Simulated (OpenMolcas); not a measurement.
# Single-point calculation, with input and output: C₃HN (part 1 of 2)

- system: C₃HN, SMILES C#CC#N
- method: CASPT2/ANO-RCC-VTZP, DKH2 (OpenMolcas 26.06)

The geometry comes from this level: PBE0-D4/def2-TZVP.

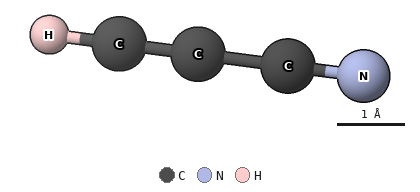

Fig. 1: The input geometry (ball-and-stick view, seen at an oblique angle).

### Input
```
* C3HN CASPT2
&GATEWAY
COORD=struct.xyz
BASIS=ANO-RCC-VTZP
GROUP=NoSym
RICD
&SEWARD
&RASSCF
FILEORB=$CurrDir/step2.RasOrb
SPIN=1
NACTEL=8 0 0
INACTIVE=9
RAS2=8
ORBLISTING=Nothing
ORBAPPEAR=Compact
&CASPT2
IMAGINARY=0.2
```

### File struct.xyz
```
5

C     -0.137800     1.253000     0.148800
C     -0.000300     0.068900     0.002100
C      0.157500    -1.280600    -0.165000
N      0.291100    -2.418400    -0.305600
H     -0.260600     2.303500     0.278300
```

Launched with:
```bash
export MOLCAS_MEM=1860
pymolcas step3.input > step3.log
```

### The program's output
```
--- Start Module: gateway ---

                                              &GATEWAY

                       available to each process: 1.9 GB of memory, 1 thread

++    Symmetry information:
      ---------------------

                    Character Table for C1

                             E
                    a        1  x, y, xy, Rz, z, xz, Ry, yz, Rx, I
--

++    Basis set information:
      ----------------------

      Basis set label: C.ANO-RCC...4S3P2D1F.

      Electronic valence basis set:
      ------------------
      Associated Effective Charge   6.000000 au
      Associated Actual Charge      6.000000 au
      Nuclear Model: Point charge

      Shell  nPrim  nBasis  Cartesian Spherical Contaminant
         s      14       4        X
         p       9       3        X
         d       4       2                 X
         f       3       1                 X

      Basis set label: N.ANO-RCC...4S3P2D1F.

      Electronic valence basis set:
      ------------------
      Associated Effective Charge   7.000000 au
      Associated Actual Charge      7.000000 au
      Nuclear Model: Point charge

      Shell  nPrim  nBasis  Cartesian Spherical Contaminant
         s      14       4        X
         p       9       3        X
         d       4       2                 X
         f       3       1                 X

      Basis set label: H.ANO-RCC...3S2P1D.

      Electronic valence basis set:
      ------------------
      Associated Effective Charge   1.000000 au
      Associated Actual Charge      1.000000 au
      Nuclear Model: Point charge

      Shell  nPrim  nBasis  Cartesian Spherical Contaminant
         s       8       3        X
         p       4       2        X
         d       3       1                 X
--

++    Molecular structure info:
      -------------------------

                    ************************************************
                    **** Cartesian Coordinates / bohr, angstrom ****
                    ************************************************

     Center  Label                x              y              z                     x              y              z
        1      C1              -0.260404       2.367827       0.281191             -0.137800       1.253000       0.148800
        2      C2              -0.000567       0.130202       0.003968             -0.000300       0.068900       0.002100
        3      C3               0.297632      -2.419983      -0.311805              0.157500      -1.280600      -0.165000
        4      N4               0.550099      -4.570114      -0.577500              0.291100      -2.418400      -0.305600
        5      H5              -0.492463       4.352984       0.525911             -0.260600       2.303500       0.278300

                    ***************************************
                    *    InterNuclear Distances / bohr    *
                    ***************************************

               1 C1            2 C2            3 C3            4 N4            5 H5
    1 C1       0.000000
    2 C2       2.269655        0.000000
    3 C3       4.856560        2.586906        0.000000
    4 N4       7.037705        4.768051        2.181145        0.000000
    5 H5       2.013601        4.283255        6.870160        9.051305        0.000000

                    *******************************************
                    *    InterNuclear Distances / angstrom    *
                    *******************************************

               1 C1            2 C2            3 C3            4 N4            5 H5
    1 C1       0.000000
    2 C2       1.201050        0.000000
    3 C3       2.569981        1.368932        0.000000
    4 N4       3.724193        2.523144        1.154212        0.000000
    5 H5       1.065552        2.266601        3.635532        4.789744        0.000000

                    **************************************
                    *    Valence Bond Angles / degree    *
                    **************************************
                          Atom centers                 Phi
                      2 C2       1 C1       5 H5       179.94
                      1 C1       2 C2       3 C3       179.95
                      2 C2       3 C3       4 N4       179.97

           ***************************************************************
           *              Valence Dihedral Angles / degree               *
           ***************************************************************
                    Atom centers                       Phi1     Phi2     Theta
           3 C3       2 C2       1 C1       5 H5        179.95   179.94   146.59
           1 C1       2 C2       3 C3       4 N4        179.95   179.97    22.35
--

            Nuclear Potential Energy             77.25001506 au

--- Stop Module: gateway /rc=_RC_ALL_IS_WELL_ ---

--- Start Module: seward ---

                                              &SEWARD

                       available to each process: 1.9 GB of memory, 1 thread

               SEWARD will generate:
                  Multipole Moment integrals up to order  2
                  Kinetic Energy integrals
                  Nuclear Attraction integrals (point charge)
                  One-Electron Hamiltonian integrals
                  Velocity integrals
                  Relativistic Douglas-Kroll-Hess integrals:
                    - Parametrization         : EXP
                    - DKH order of Hamiltonian: 2
                    - DKH order of Properties : 0
                         - multipole moment operators
                         - electric potential operators
                         - contact operators
                  Orbital angular momentum around (  0.1499  -1.1502  -0.1544 )
                  Velocity quadrupole around (  0.1499  -1.1502  -0.1544 )
                  Atomic mean-field integrals
                  RI decomposed two-electron repulsion integrals stored Cholesky style
                   - acCD auxiliary basis
                   - CD Threshold:   1.00E-04

                   Integrals are discarded if absolute value <: 1.00E-14
                   Integral cutoff threshold is set to       <: 1.00E-16

            Nuclear Potential Energy             77.25001506 au

      Basis set specifications :
      Symmetry species         a
      Basis functions          134

--- Stop Module: seward /rc=_RC_ALL_IS_WELL_ ---
--- Module seward spent 4 seconds ---

--- Start Module: rasscf ---

                                              &RASSCF

                       available to each process: 1.9 GB of memory, 1 thread

      Header of the ONEINT file:
      --------------------------

      OrdInt status: non-squared

      Cartesian coordinates in angstrom:
      -----------------------------------------------------
      No.  Label        X            Y            Z
      -----------------------------------------------------
       1   C1        -0.13780000   1.25300000   0.14880000
       2   C2        -0.00030000   0.06890000   0.00210000
       3   C3         0.15750000  -1.28060000  -0.16500000
       4   N4         0.29110000  -2.41840000  -0.30560000
       5   H5        -0.26060000   2.30350000   0.27830000
      -----------------------------------------------------
      Nuclear repulsion energy =   77.25001506

++    Wave function specifications:
      -----------------------------

      Number of closed shell electrons          18
      Number of electrons in active shells       8
      Max number of holes in RAS1 space          0
      Max nr of electrons in RAS3 space          0
      Number of inactive orbitals                9
      Number of active orbitals                  8
      Number of secondary orbitals             117
      Spin quantum number                      0.0
      State symmetry                             1
--

++    Orbital specifications:
      -----------------------

      Symmetry species                           1
                                                 a
      Frozen orbitals                            0
      Inactive orbitals                          9
      Active orbitals                            8
      RAS1 orbitals                              0
      RAS2 orbitals                              8
      RAS3 orbitals                              0
      Secondary orbitals                       117
      Deleted orbitals                           0
      Number of basis functions                134
--

++    CI expansion specifications:
      ----------------------------

      Number of CSFs                          1764
      Number of spin combinations             2485
      Number of determinants                  4900
      Number of root(s) required                 1
      Root chosen for geometry opt.              1
      CI root used                               1

      highest root included in the CI            1
      max. size of the explicit Hamiltonian    200
--

++    Optimization specifications:
      ----------------------------

      RASSCF algorithm: LK RI/DF
      Maximum number of macro iterations       200
      Maximum number of SX iterations          100
      Threshold for RASSCF energy            1.000E-08
      Threshold for max MO rotation          1.000E-01
      Threshold for max BLB element          1.000E-04
      Level shift parameter                  5.000E-01
      Make Quasi-Newton update
--

      The MO-coefficients are taken from the file:
      step2.RasOrb
      Title: RASSCF average (pseudo-natural) orbitals

      Total molecular charge    0.00

      ************************************************************************************************************************
      *                                            Wave function control section                                             *
      ************************************************************************************************************************

                                         RASSCF iterations: Energy and convergence statistics
                                         ----------------------------------------------------

          iter iter root      energy       change     param      element    value   shift minimum  type update hh:mm:ss
 Nr of preliminary CI iterations:   5
        1   1    4    1  -168.83996029    0.00E+00  -2.29E-04    9  27 1 -5.27E-05   0.09   0.00    SX    NO    0:00:01
        2   1    3    1  -168.83996036   -7.57E-08* -7.47E-05    8  26 1 -1.11E-05   0.09   0.00    SX    NO    0:00:00
        3   2    3    1  -168.83997026   -9.90E-06* -8.53E-05   11  36 1  2.07E-05   0.09   0.00    SX    NO    0:00:00
        4   6    4    1  -168.83997402   -3.76E-06* -1.66E-04   13  45 1  3.81E-05   0.09   0.00    SX    NO    0:00:00
        5   1    3    1  -168.83997406   -3.54E-08* -9.21E-05    8  47 1  2.69E-05   0.09   1.33    QN   YES    0:00:00
        6   3    3    1  -168.83997407   -8.48E-09   1.36E-05    9  69 1 -6.27E-06   0.09   0.99    QN   YES    0:00:00
      Convergence after  6 iterations
        7   1    3    1  -168.83997407   -2.41E-10   1.36E-05    9  27 1  4.56E-06   0.09   0.99    QN   YES    0:00:00
```

Timing: the OpenMolcas run behind this (5 atoms in its input) took 16 s of wall time on one thread of Arm Neoverse V2. The host was shared with other jobs.
